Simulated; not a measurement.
# Single-point calculation, with input and output: Si

System: Si (disordered cell, 24 atoms in the cell).
Method: DFT PBE, scalar-relativistic, plane waves, PAW, no spin polarisation.

It belongs to a series of runs on one base structure; here: last frame at 1800 K on a finer mesh. Figures and captions count atoms from 1; the log counts them from 0 in places.

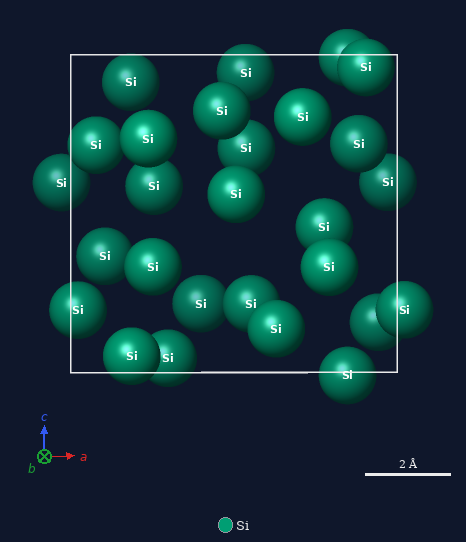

Figure 1. The input geometry (spheres-only view of the cell of the calculation, along the b axis).

**Input**
```yaml
crystal:
  lattice:
    - [7.71905, -0.04436, 0.001374]
    - [-0.04436, 7.782271, 0.26479]
    - [0.001374, 0.26479, 7.527629]
  atoms:
    - { symbol: Si, position: [0.9432285249, 0.8331974919, 0.1577947235] }
    - { symbol: Si, position: [0.0785813304, 0.3876141946, 0.7158012488] }
    - { symbol: Si, position: [0.1843465835, 0.7651053049, 0.9135389241] }
    - { symbol: Si, position: [0.3998193646, 0.9294034903, 0.2168395192] }
    - { symbol: Si, position: [0.8830155457, 0.6612857147, 0.7194559274] }
    - { symbol: Si, position: [0.2987745631, 0.5000000732, 0.0450695549] }
    - { symbol: Si, position: [0.507311427, 0.1872641184, 0.5606884671] }
    - { symbol: Si, position: [0.9045606302, 0.2643451326, 0.9594629269] }
    - { symbol: Si, position: [0.1056430632, 0.7310966012, 0.3660352162] }
    - { symbol: Si, position: [0.5384817049, 0.624065035, 0.7055673336] }
    - { symbol: Si, position: [0.5540440469, 0.6007463666, 0.2157627123] }
    - { symbol: Si, position: [0.7774933573, 0.4100474469, 0.4574155099] }
    - { symbol: Si, position: [0.2558157057, 0.6047047975, 0.5866385526] }
    - { symbol: Si, position: [0.630108611, 0.255324502, 0.137709679] }
    - { symbol: Si, position: [0.1872223465, 0.1283880851, 0.0518093832] }
    - { symbol: Si, position: [0.238309131, 0.0255571413, 0.7362423503] }
    - { symbol: Si, position: [0.8483978999, 0.563547348, 0.9903955843] }
    - { symbol: Si, position: [0.0227703403, 0.4480294632, 0.1967799743] }
    - { symbol: Si, position: [0.7109376808, 0.0583694586, 0.8038634196] }
    - { symbol: Si, position: [0.7930109992, 0.0924626913, 0.3313387468] }
    - { symbol: Si, position: [0.5359512382, 0.8128458371, 0.9434169585] }
    - { symbol: Si, position: [0.2522095391, 0.2527625749, 0.3328146801] }
    - { symbol: Si, position: [0.9721204514, 0.9518801775, 0.5982322046] }
    - { symbol: Si, position: [0.463241556, 0.3243124534, 0.8237606372] }
basis:
  ecutwfc: 420
kpoints:
  mp_grid: { grid: [3, 3, 3] }
hamiltonian:
  xc: pbe
scf:
  occupations: { method: fermi_dirac, width: 0.1551 }
output:
  forces: true
  stress: true
  eigenvalues: true
  populations: true
  write_density: true
  write_potential: true
  elf: true
  volumetric_format: npy
```

Hardware: 2 threads of Intel Xeon (Granite Rapids), 64 GiB of memory available, shared host.

Run as:
```bash
dft run input.yaml --threads 2 --pin off --max-ram 5120MiB --backend cpu --events-out ev --progress --plain --runs-dir out
```

**Output**
```
band count auto-derived: 74 (N_el = 96.0; filled up to band 48; 72 by the electrons, moments and atoms)
Engine: dft, x86_64-unknown-linux-gnu
Pseudopotentials: kind: paw
Pseudopotential: Si, paw, valence charge 4, recommended cutoff 420 eV (normal), Si.paw
Functional definition: PBE
  parameter kappa = 0.804
  parameter beta = 0.06672455060314922
  exchange = pbe_x(kappa = kappa, mu = beta*pi^2/3)
  correlation = pbe_c(beta = beta)
Crystal: 24 atoms, lattice volume = 451.642 Å³
Basis set: ecut = 420 eV, 8801 PW (Γ), exchange–correlation on 108×108×108 points (8 copies of the dense FFT grid, shifted against one another)
Bands: 74, of which v1, the nominal top of the filled ones, is band 48 counted from 1 (47 counted from 0)
Symmetry: 1 space group operations
Space group: P1 (ITA 1), of the structure as read, at distance tolerance 7.7e-5 Å
k-points: 14 of 27 (time reversal used)
Non-local potential: Si, projectors of the file, l = 0: 2, l = 1: 2, l = 2: 2
PAW form: soft (Blöchl's): semilocal exchange-correlation on the pseudo side does not see the compensation charge
PAW one-centre angular grid: Si, 110 points (default); XC on 64 Gauss nodes
Initial density: superposition of atomic densities (neutral atoms: chi_scale 0, normalization atom), corrected by the library's trained network
Initial wavefunctions: pseudopotential atomic-orbital guess
Functional: x = pbe(κ = 0.804, μ = 0.2195149727645171), c = pbe(β = 0.06672455060314922)
SCF iter   1: F=—  HF=-15243.981785 eV  |F-HF|=—  |Δ(HF+E_count)|=         —  Δρ=2.51e-3  dr2=6.84e-2  ethr=1.77e-3  ⟨swp⟩=7.4  Hψ=5193  notcnv=0
preconditioner: auto → Kerker (q_TF=auto, 2.108 Å⁻¹)  [metal: Δε(μ)=0.062 eV  Ē_g=7.291 eV  σ=0.155 eV  W_gap=0.10  n_scr=80 (ndim 8)  ℏωp=17.1 eV  f_vac=0.000  D(μ)=11.01/eV (n_scr^D=80)]
SCF iter   2: F=—  HF=-15243.978994 eV  |F-HF|=—  |Δ(HF+E_count)|=   2.79e-3  Δρ=1.45e-3  dr2=2.08e-2  ethr=7.13e-5  ⟨swp⟩=1.0  Hψ=1204  notcnv=0
SCF iter   3: F=—  HF=-15243.977736 eV  |F-HF|=—  |Δ(HF+E_count)|=   1.26e-3  Δρ=2.58e-4  dr2=6.89e-4  ethr=2.17e-5  ⟨swp⟩=2.8  Hψ=1545  notcnv=0
SCF iter   4: F=—  HF=-15243.977690 eV  |F-HF|=—  |Δ(HF+E_count)|=   4.60e-5  Δρ=1.09e-4  dr2=9.27e-5  ethr=7.18e-7  ⟨swp⟩=2.4  Hψ=1777  notcnv=0
SCF iter   5: F=—  HF=-15243.977760 eV  |F-HF|=—  |Δ(HF+E_count)|=   6.96e-5  Δρ=2.64e-5  dr2=8.35e-6  ethr=9.66e-8  ⟨swp⟩=2.4  Hψ=1634  notcnv=0
SCF iter   6: F=—  HF=-15243.977763 eV  |F-HF|=—  |Δ(HF+E_count)|=   3.06e-6  Δρ=8.69e-6  dr2=1.38e-6  ethr=8.70e-9  ⟨swp⟩=2.4  Hψ=1571  notcnv=0
SCF iter   7: F=—  HF=-15243.977763 eV  |F-HF|=—  |Δ(HF+E_count)|=   4.36e-7  Δρ=2.65e-6  dr2=1.01e-7  ethr=1.43e-9  ⟨swp⟩=2.1  Hψ=1433  notcnv=0
SCF iter   8: F=-15243.977763 eV  HF=-15243.977763 eV  |F-HF|=8.88e-10  |Δ(HF+E_count)|=   3.82e-8  Δρ=9.01e-7  dr2=8.41e-9  ethr=1.04e-10  ⟨swp⟩=13.3  Hψ=7326  notcnv=0
SCF 1 converged in 8 iterations: F = -15243.977763 eV  dr2 = 8.41e-9
  greatest PAW one-centre occupation: 0.699 electrons in one spin orbital (limit 2), on the Si atom at site 3 (counted from 0), in its partial waves of l = 0
```

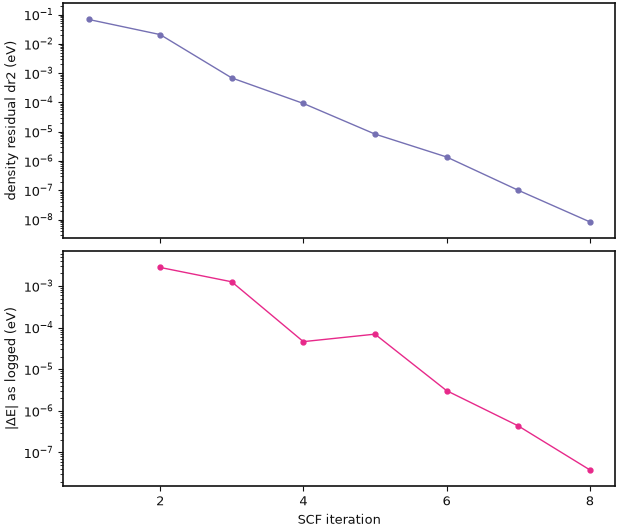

Figure 2. Convergence of the self-consistent field: density residual dr2 and size of the energy change against the SCF iteration. The residual falls at every step.

```
SCF converged after 8 iterations
Free energy (F): -15243.977763 eV
Harris-Foulkes:  -15243.977763 eV  (|F-HF|=8.88e-10)
Internal energy: -15243.101271 eV  (E = F + TS)
E sigma→0 (E₀):  -15243.539517 eV
Entropy (-TS):   -0.876492 eV (-36.521 meV/atom)
Fermi energy:    7.150585 eV
--- Per-component energies (eV) ---
  E_band       = 195.942652
  E_kinetic    = 936.139954
  E_local      = -524.739584  (includes V_loc(G=0)·N_el)
  E_nonlocal   = 616.276663
  E_hartree    = 163.234544
  E_xc         = -1316.889171
  E_vxc        = -1110.879633  (∫ρ·V_xc dr)
  E_paw        = -12293.675807  (= ΣΔE_a)
  E_vpaw       = -47.323283  (= ΣTr[D̂ρ^β])
  E_aug_tail   = 0.000169  (compensation charges beyond the density's cutoff)
  E_ewald      = -2823.448038
  E_smearing   = -0.876492  (= −TS)
  E_closure    = -0.000000  (closes the sum)
  Σ components = -15243.977763   (vs F -15243.977763, Δ=0.00e0)
--- Forces (eV/Å), atoms counted from 1 ---
  atom   1  Si    -1.43863768     1.53973203    -2.23951936
  atom   2  Si    -0.54100333    -0.34021597    -0.69051819
  atom   3  Si    -0.19101950     0.10514824    -0.16685740
  atom   4  Si    -0.01928022    -0.27885883     0.16404159
  atom   5  Si     0.12743476     0.56335696    -3.00024265
  atom   6  Si     0.58802990    -0.56786686     0.16016280
  atom   7  Si     0.05670738    -0.64353503    -0.41459465
  atom   8  Si    -0.11173684    -1.32924425    -0.11888763
  atom   9  Si     1.32233650     0.02239086     0.93620941
  atom  10  Si     0.62860531    -0.48777855    -0.02516503
  atom  11  Si     0.41248985    -0.35164884    -0.02867904
  atom  12  Si     0.15128454     0.02265648    -0.26972652
  atom  13  Si     0.78745911    -0.21250112     1.06082835
  atom  14  Si    -1.28103383     0.79962689    -1.05000052
  atom  15  Si    -0.14117853    -0.40727990    -0.42584554
  atom  16  Si     0.45322301     0.79837687    -0.02728355
  atom  17  Si    -2.19650945     0.76348607     1.72911642
  atom  18  Si     0.94396820    -0.28455464     2.61119279
  atom  19  Si     0.23579999    -0.09084360    -0.26545316
  atom  20  Si     0.71319592    -0.92503138     0.97305628
  atom  21  Si     0.01143307     0.47685346     0.08233001
  atom  22  Si     0.35061786     0.22211550     0.21019542
  atom  23  Si    -0.81458306    -0.07846311    -0.21654138
  atom  24  Si    -0.04759188     0.68407126     1.01218656
  max |Σ_I F_I| component: 1.11e-5 eV/Å
--- Stress (GPa, compression-positive) ---
       -5.097414      -1.099805       2.675202
       -1.099805      -3.298289      -2.555601
        2.675202      -2.555601       0.162554
  P = ⅓ Tr σ = -2.7444 GPa (-27.444 kbar)
--- Band table (eV; the first three rows and the last of 14) ---
  k-point 0: bands = ["-5.7304", "-3.8388", "-3.6611", "-3.3199", "-3.1231", "-2.9711", "-2.7354", "-1.8133", "-1.6251", "-1.5030", "-1.0858", "-1.0118", "-0.8725", "-0.6575", "-0.5032", "0.0741", "0.4150", "0.5235", "0.9885", "1.2733", "1.6910", "1.8027", "2.1149", "2.5934", "2.8755", "3.1042", "3.3702", "3.5875", "3.8664", "3.9117", "4.3089", "4.3546", "4.5747", "5.0441", "5.1723", "5.4714", "5.6338", "5.7093", "5.8178", "6.0003", "6.1861", "6.2616", "6.4322", "6.4632", "6.5186", "6.8096", "6.9691", "7.1915", "7.2094", "7.3432", "7.4404", "7.4697", "7.8609", "7.9456", "8.0686", "8.2051", "8.2480", "8.3151", "8.6298", "8.8200", "8.9243", "9.0397", "9.1053", "9.2253", "9.4657", "9.5688", "9.6683", "9.7651", "9.9320", "10.0907", "10.2187", "10.3067", "10.4895", "10.7012"]
  k-point 1: bands = ["-5.5743", "-4.3329", "-3.6100", "-3.3981", "-2.9726", "-2.7786", "-2.6365", "-2.1477", "-1.8642", "-1.4547", "-1.2280", "-0.9932", "-0.7640", "-0.4765", "-0.2366", "0.1697", "0.4277", "0.7917", "1.0531", "1.4304", "1.8558", "2.0451", "2.1578", "2.6474", "2.9809", "3.1631", "3.3863", "3.6770", "3.8350", "4.0689", "4.2421", "4.3686", "4.4334", "4.6912", "4.8311", "5.0246", "5.1350", "5.2611", "5.4533", "5.6515", "5.8524", "5.9658", "6.1256", "6.4201", "6.5651", "6.6491", "6.7560", "6.8175", "7.0662", "7.1763", "7.3711", "7.4359", "7.5869", "7.9682", "8.0034", "8.1297", "8.4344", "8.5699", "8.7107", "8.9082", "9.1173", "9.3309", "9.4533", "9.6223", "9.8045", "10.0793", "10.1581", "10.2821", "10.4925", "10.6622", "10.7732", "10.9707", "11.0986", "11.3733"]
  k-point 2: bands = ["-5.5637", "-4.5097", "-3.5356", "-3.1460", "-3.0961", "-2.8544", "-2.3441", "-2.0754", "-1.9612", "-1.5439", "-1.4130", "-0.9844", "-0.6920", "-0.3326", "-0.1859", "0.1814", "0.4437", "0.7981", "0.9856", "1.2103", "1.5891", "1.8513", "2.3760", "2.6568", "2.9010", "3.1862", "3.3907", "3.5889", "3.7710", "3.8941", "4.1448", "4.3218", "4.4095", "4.6189", "4.7774", "4.9271", "5.1382", "5.3098", "5.4742", "5.6654", "5.9753", "6.1788", "6.3201", "6.5044", "6.7293", "6.8119", "6.9225", "7.0549", "7.2193", "7.4990", "7.5863", "7.7116", "7.8070", "8.1074", "8.2884", "8.3572", "8.4745", "8.6529", "8.7087", "8.9372", "9.0755", "9.2867", "9.3489", "9.5100", "9.6086", "9.8034", "9.9902", "10.0743", "10.2955", "10.3481", "10.5609", "10.8212", "10.9629", "11.0467"]
  k-point 13: bands = ["-5.2633", "-4.2763", "-4.0162", "-3.8626", "-3.3337", "-3.0898", "-2.6154", "-2.1026", "-1.4612", "-1.1946", "-1.0749", "-0.5890", "-0.3211", "-0.0195", "0.1306", "0.3103", "0.7121", "1.0986", "1.2569", "1.3340", "1.7469", "1.9821", "2.0204", "2.4325", "2.5900", "2.8627", "2.9942", "3.1555", "3.3372", "3.5829", "3.7270", "3.8392", "3.9943", "4.2432", "4.4447", "4.7669", "4.8695", "5.2552", "5.4228", "5.5559", "6.0110", "6.1771", "6.3293", "6.5091", "6.6554", "6.8388", "7.1026", "7.2537", "7.4307", "7.4995", "7.7191", "7.8337", "7.9233", "8.1141", "8.3921", "8.4885", "8.6636", "8.8036", "8.9198", "9.1537", "9.3680", "9.4004", "9.5532", "9.7112", "9.9141", "10.1593", "10.2782", "10.4569", "10.6818", "10.8223", "10.8896", "10.9398", "11.1122", "11.4348"]
--- Löwdin populations: 24 sites ---
  site symbol       q [e]
     0     Si      3.9561
     1     Si      3.9660
     2     Si      3.8937
     3     Si      3.9698
     4     Si      3.9199
     5     Si      3.9107
     6     Si      3.9646
     7     Si      3.9080
     8     Si      3.9503
     9     Si      3.9517
    10     Si      3.9884
    11     Si      3.9757
    12     Si      3.8968
    13     Si      3.9256
    14     Si      3.9061
    15     Si      3.9666
    16     Si      3.8828
    17     Si      3.9029
    18     Si      3.9370
    19     Si      3.9287
    20     Si      3.9014
    21     Si      3.9696
    22     Si      3.9374
    23     Si      3.9346
  spilling = 0.016204 (of n_electrons = 96.000000)
```

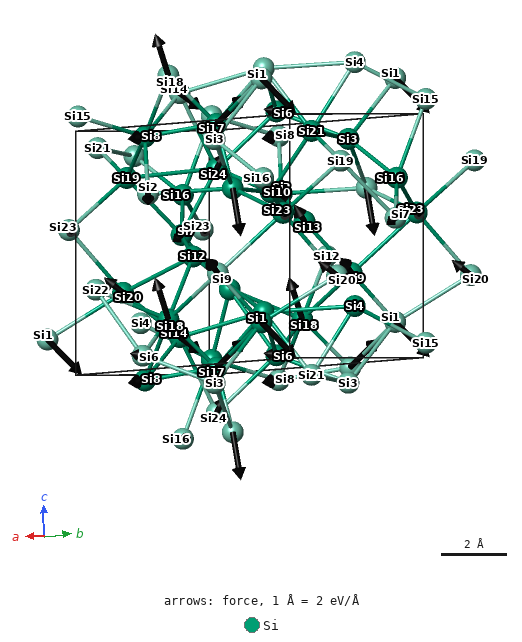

Figure 3. Forces on the atoms as black arrows (ball-and-stick view of the cell of the calculation, seen at an oblique angle; neighbours outside the cell are drawn fainter; atoms are numbered from 1 in the order of the input). The largest act on Si1 (3.08 eV/Å); Si5 (3.06 eV/Å); Si17 (2.90 eV/Å); Si18 (2.79 eV/Å), among others. The geometry is not a stationary point of this energy.

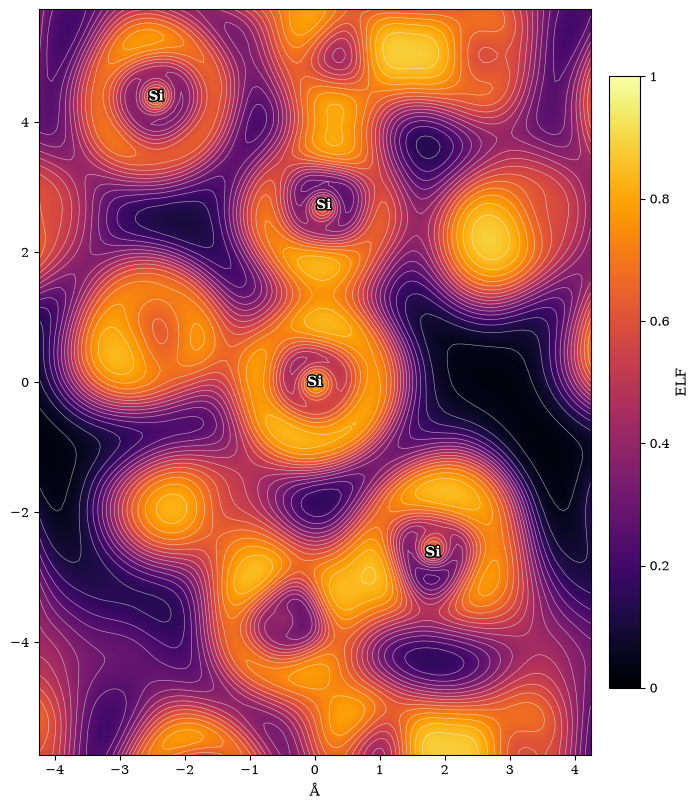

Figure 4. Electron localisation function on the (101) plane of the calculation cell. Atoms in the plane: Si. In a PAW calculation such maps are meaningful between the atoms, not at the nuclei.

**Key numbers**

- outcome: converged
- electrons treated: 96
- free energy: −15243.9778 eV
- Fermi energy: 7.151 eV
- gap on the k-point mesh: none (metallic)
- pressure: −2.74 GPa
- largest force (length of the vector): 3.075 eV/Å
- wall time: 21 s (CPU time 34 s)
- peak memory: 0.93 GiB
